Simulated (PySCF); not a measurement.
# C$_{3}$H$_{5}$FOSi: one change and its effect

System: C$_{3}$H$_{5}$FOSi.
Method of run 1: GIAO PBE0/6-31G* NMR shielding, non-relativistic, gas phase (PySCF 2.14.0).

The geometry comes from this level: PBE0-D3(BJ)/def2-SVP. Text and figures count atoms from 1; the logs count them from 0 in places.

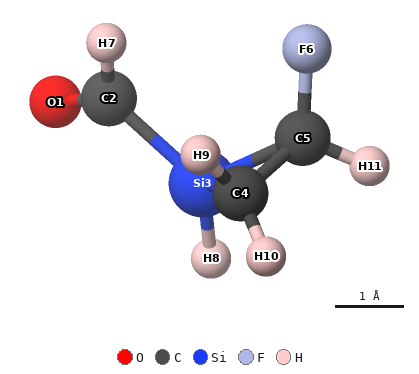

**Figure 1.** The structure as given in the input (ball-and-stick view, seen at a tilt; atoms are numbered from 1 in the order of the input). Bond lengths as drawn: C–C 1.51 Å, C–F 1.36 Å, C–H 1.10 to 1.13 Å, C–O 1.20 Å, C–Si 1.88 to 1.90 Å and H–Si 1.48 Å.

## Input, run 1
```
{"job": {"kind": "nmr", "xc": "PBE0", "basis": "6-31G*", "pop": true}, "charge": 0, "multiplicity": 1}
O      2.983054     0.674709     0.475442
C      1.908824     0.137028     0.569187
Si     0.382272     0.658279    -0.441162
C     -1.244113     0.230725     0.404140
C     -0.874533    -0.729374    -0.696132
F     -0.567177    -1.999158    -0.306888
H      1.751126    -0.728517     1.271103
H      0.501780     1.789040    -1.391385
H     -1.144865    -0.175312     1.418639
H     -2.144440     0.840917     0.272022
H     -1.514151    -0.723647    -1.589082
```

The first line tells a small driver script what to run in PySCF; the rest is the geometry in Å.

Command:
```bash
OMP_NUM_THREADS=1 python <driver script> task.json out
```

Hardware: 1 CPU thread, shared host.

## Output (run 1)
```
coarse grid: 10160 points
cycle   1  E = -581.2426939501  dE =  8.158e-01  |g| = 8.428e-01  |ddm| = 3.185e+00
cycle   2  E = -580.7880367669  dE =  4.547e-01  |g| = 1.718e+00  |ddm| = 2.025e+00
cycle   3  E = -581.3794616899  dE = -5.914e-01  |g| = 2.006e-01  |ddm| = 1.504e+00
cycle   4  E = -581.3872562399  dE = -7.795e-03  |g| = 7.970e-02  |ddm| = 2.371e-01
cycle   5  E = -581.3885350338  dE = -1.279e-03  |g| = 1.368e-02  |ddm| = 7.808e-02
cycle   6  E = -581.3885820613  dE = -4.703e-05  |g| = 4.636e-03  |ddm| = 1.873e-02
cycle   7  E = -581.3885873080  dE = -5.247e-06  |g| = 1.628e-03  |ddm| = 6.248e-03
final grid: 95224 points
cycle   8  E = -581.3444838666  dE = -1.586e-06  |g| = 1.194e-02  |ddm| = 1.689e-02
cycle   9  E = -581.3443978807  dE =  8.599e-05  |g| = 2.386e-02  |ddm| = 2.413e-02
cycle  10  E = -581.3445124535  dE = -1.146e-04  |g| = 1.859e-03  |ddm| = 1.723e-02
cycle  11  E = -581.3445131793  dE = -7.257e-07  |g| = 2.606e-04  |ddm| = 1.623e-03
cycle  12  E = -581.3445131923  dE = -1.305e-08  |g| = 1.119e-04  |ddm| = 3.603e-04
cycle  13  E = -581.3445131953  dE = -3.007e-09  |g| = 2.286e-05  |ddm| = 1.188e-04
cycle  14  E = -581.3445131954  dE = -1.236e-10  |g| = 8.584e-06  |ddm| = 2.940e-05
converged SCF energy = -581.3445131954

GIAO shielding tensors (ppm)
atom      isotropic    diamagn.    paramagn.     s11        s22        s33       span
  0 O     -492.133     392.012    -884.145  -1423.992   -470.531    418.125   1842.117
  1 C      -24.576     252.723    -277.300   -136.930    -39.017    102.218    239.147
  2 Si     522.380     885.024    -362.644    406.816    431.116    729.207    322.391
  3 C      186.923     256.185     -69.262    161.593    191.637    207.537     45.944
  4 C      122.302     246.152    -123.850     66.517    101.931    198.456    131.939
  5 F      425.664     470.308     -44.644    389.474    421.161    466.356     76.883
  6 H       20.478      27.943      -7.465     14.354     20.115     26.966     12.613
  7 H       28.650      29.612      -0.962     23.934     26.259     35.757     11.823
  8 H       30.232      30.449      -0.217     26.280     27.127     37.290     11.010
  9 H       30.638      29.388       1.250     25.983     26.653     39.278     13.295
 10 H       26.690      28.091      -1.401     22.883     26.569     30.618      7.736
```

For run 2 the input was changed thus:
```diff
-"basis": "6-31G*"
+"basis": "def2-TZVP"
```

How does run 2 compare with run 1?

The total energy of run 2 is 98.7 kcal/mol lower, which measures the change of settings and not a stability. The HOMO goes from −6.88 to −7.14 eV. The LUMO goes from −1.47 to −1.85 eV. Of all shieldings, the largest change is that of O1, by −65.7 ppm. The number of SCF iterations is the same. The basis functions go from 98 to 222.

## Output (run 2)
```
coarse grid: 10160 points
cycle   1  E = -581.3650543379  dE =  7.980e-01  |g| = 8.475e-01  |ddm| = 2.642e+00
cycle   2  E = -580.8865753410  dE =  4.785e-01  |g| = 1.780e+00  |ddm| = 2.802e+00
cycle   3  E = -581.4948075477  dE = -6.082e-01  |g| = 2.061e-01  |ddm| = 2.321e+00
cycle   4  E = -581.5022345490  dE = -7.427e-03  |g| = 9.451e-02  |ddm| = 2.151e-01
cycle   5  E = -581.5039209685  dE = -1.686e-03  |g| = 1.578e-02  |ddm| = 8.701e-02
cycle   6  E = -581.5039733781  dE = -5.241e-05  |g| = 5.932e-03  |ddm| = 1.805e-02
cycle   7  E = -581.5039816219  dE = -8.244e-06  |g| = 1.651e-03  |ddm| = 8.248e-03
final grid: 95224 points
cycle   8  E = -581.5016944666  dE = -3.156e-05  |g| = 1.224e-02  |ddm| = 3.791e-02
cycle   9  E = -581.5016021009  dE =  9.237e-05  |g| = 2.513e-02  |ddm| = 2.248e-02
cycle  10  E = -581.5017220680  dE = -1.200e-04  |g| = 1.790e-03  |ddm| = 1.762e-02
cycle  11  E = -581.5017227020  dE = -6.340e-07  |g| = 4.173e-04  |ddm| = 1.790e-03
cycle  12  E = -581.5017227370  dE = -3.501e-08  |g| = 1.634e-04  |ddm| = 3.933e-04
cycle  13  E = -581.5017227427  dE = -5.762e-09  |g| = 3.203e-05  |ddm| = 1.556e-04
cycle  14  E = -581.5017227430  dE = -2.458e-10  |g| = 8.310e-06  |ddm| = 3.066e-05
converged SCF energy = -581.5017227430

GIAO shielding tensors (ppm)
atom      isotropic    diamagn.    paramagn.     s11        s22        s33       span
  0 O     -557.868     388.409    -946.277  -1554.155   -529.592    410.144   1964.299
  1 C      -50.551     246.814    -297.365   -172.893    -69.261     90.501    263.394
  2 Si     467.794     878.303    -410.509    339.435    369.361    694.587    355.152
  3 C      179.994     251.083     -71.090    151.829    185.857    202.295     50.467
  4 C      108.651     240.502    -131.852     46.575     86.173    193.204    146.629
  5 F      420.541     468.360     -47.820    382.115    413.589    465.918     83.803
  6 H       19.640      28.003      -8.363     12.625     19.919     26.375     13.749
  7 H       28.057      30.047      -1.990     23.711     25.440     35.018     11.307
  8 H       29.721      30.309      -0.588     25.920     26.555     36.687     10.767
  9 H       30.046      29.490       0.557     25.438     26.030     38.670     13.232
 10 H       26.179      28.796      -2.616     22.711     26.187     29.640      6.928
```

## The two runs side by side

| quantity | run 1 | run 2 |
| --- | --- | --- |
| outcome | converged | converged |
| total energy (hartree) | −581.344513 | −581.501723 |
| HOMO (eV) | −6.88 | −7.14 |
| LUMO (eV) | −1.47 | −1.85 |
| dipole moment (D) | 2.73 | 2.75 |
| shielding of O1 (ppm) | −492.1 | −557.9 |
| shielding of C2 (ppm) | −24.6 | −50.6 |
| shielding of Si3 (ppm) | 522.4 | 467.8 |
| shielding of C4 (ppm) | 186.9 | 180.0 |
| shielding of C5 (ppm) | 122.3 | 108.7 |
| shielding of F6 (ppm) | 425.7 | 420.5 |
| shielding of H7 (ppm) | 20.5 | 19.6 |
| SCF iterations | 14 | 14 |
| basis functions | 98 | 222 |
| wall time (shared host) | 12 s | 37 s |

Hardware used for the timed runs behind this: one thread of Arm Neoverse N1. The machines were shared with other jobs.
